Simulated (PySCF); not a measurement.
**Run report: Ca⁴⁺, atomic calculation**

- system: Ca⁴⁺, configuration 1s2 2s2 2p6 3s2 3p4, multiplicity 3.
- method: unrestricted HF, even-tempered 19s13p5d5f, non-relativistic, point nucleus (PySCF)

**Input file**
```python
from pyscf import gto, scf, dft, mp, cc
mol = gto.M(atom="Ca 0 0 0", charge=4, spin=2, symmetry="D2h",
            basis=gto.etbs([(0, 19, 0.054, 2.5), (1, 13, 0.071, 2.5), (2, 5, 1.5, 2.7), (3, 5, 2.3, 2.7)]))
mf = scf.UHF(mol)
mf.irrep_nelec = {'Ag': (3, 3), 'B1u': (2, 1), 'B2u': (2, 2), 'B3u': (2, 1)}
mf.kernel()
```

The script is an equivalent of what the driver set up; the driver started from orbitals of its own, so the log can be shorter than this script's would be, and it computed the properties (radii, ⟨L²⟩, response) afterwards. It held the occupations shell by shell, which the script's counts by irreducible representation don't always enforce.

**The program's output (extracts)**
```
damping factor = 0
level_shift factor = 0
DIIS = <class 'pyscf.scf.diis.CDIIS'>
diis_start_cycle = 1
diis_space = 10
diis_damp = 0
SCF conv_tol = 1e-09
SCF conv_tol_grad = None
number electrons alpha = 9  beta = 7
cycle= 1 E= -671.90806159121  delta_E= -0.00672  |g|= 0.0409  |ddm|= 0.0556
cycle= 2 E= -671.908681029284  delta_E= -0.000619  |g|= 0.0135  |ddm|= 0.0172
cycle= 3 E= -671.908758661102  delta_E= -7.76e-05  |g|= 0.000581  |ddm|= 0.00843
cycle= 4 E= -671.908758775851  delta_E= -1.15e-07  |g|= 8.2e-05  |ddm|= 0.000377
cycle= 5 E= -671.908758777926  delta_E= -2.08e-09  |g|= 1.49e-05  |ddm|= 6.39e-05
cycle= 6 E= -671.908758777983  delta_E= -5.68e-11  |g|= 1.45e-06  |ddm|= 1.36e-05
converged SCF energy = -671.908758777983  <S^2> = 2.0058349  2S+1 = 3.0038874
```

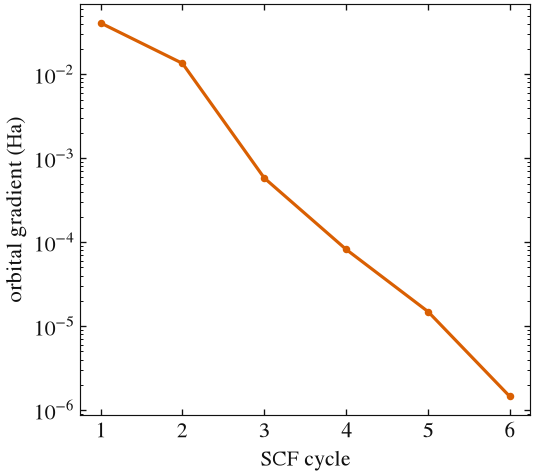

*Convergence: orbital gradient against the SCF cycle.*

The residual falls at every step. It goes from 0.041 to 1.5×10⁻⁶ in 6 steps.

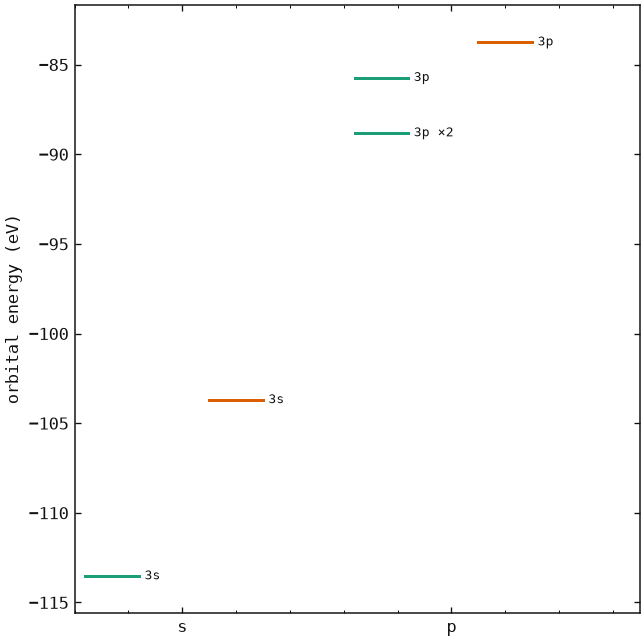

*Orbital energies of the mean field, from the top down to −113.5 eV, by angular momentum, α spin at the left of each column and β at the right; ×n counts the orbitals under one label.*

The highest filled orbital is 3p β at −83.8 eV, the lowest empty one p β at −64.6 eV.

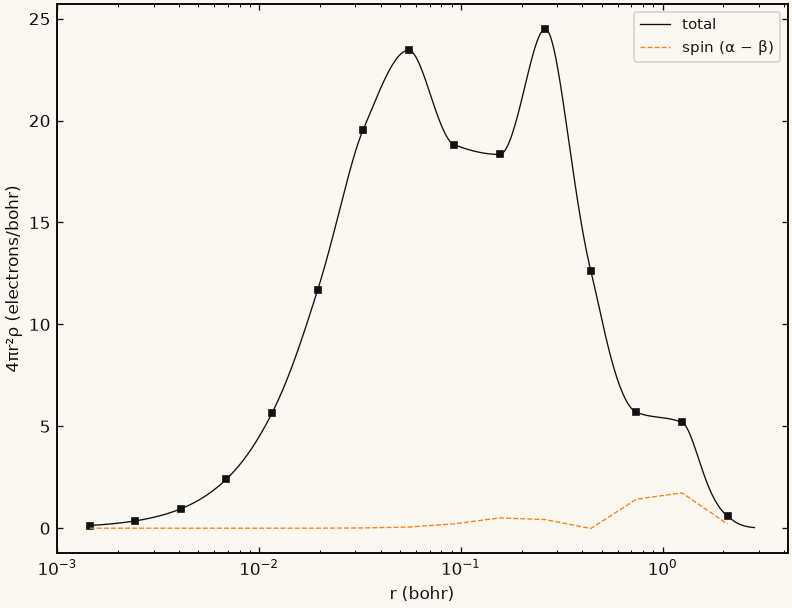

*Spherically averaged radial density 4πr²ρ of the mean field and its spin part; markers are the stored points, which are sparse, and the line is a monotone interpolation between them.*

The largest stored value is 24.5 electrons/bohr at r = 0.26 bohr. Root-mean-square radii of the shells: 1s 0.0896, 2p 0.362, 2s 0.394, 3s 1.18, 3p 1.25 bohr.

**Key numbers**

- outcome: converged
- total energy: −671.908759 hartree
- kinetic energy: 671.919016 hartree
- −E/T (1 by the virial theorem at the basis-set limit): 1.0000
- ⟨S²⟩: 2.006
- ⟨L²⟩: 2.02
- static polarisability: 1.39 bohr³
- C₆ of the like pair: 2.33 hartree bohr⁶
- SCF iterations: 6
- hardware: 1 CPU thread, shared host
- CPU time: 66 s (integrals apart)
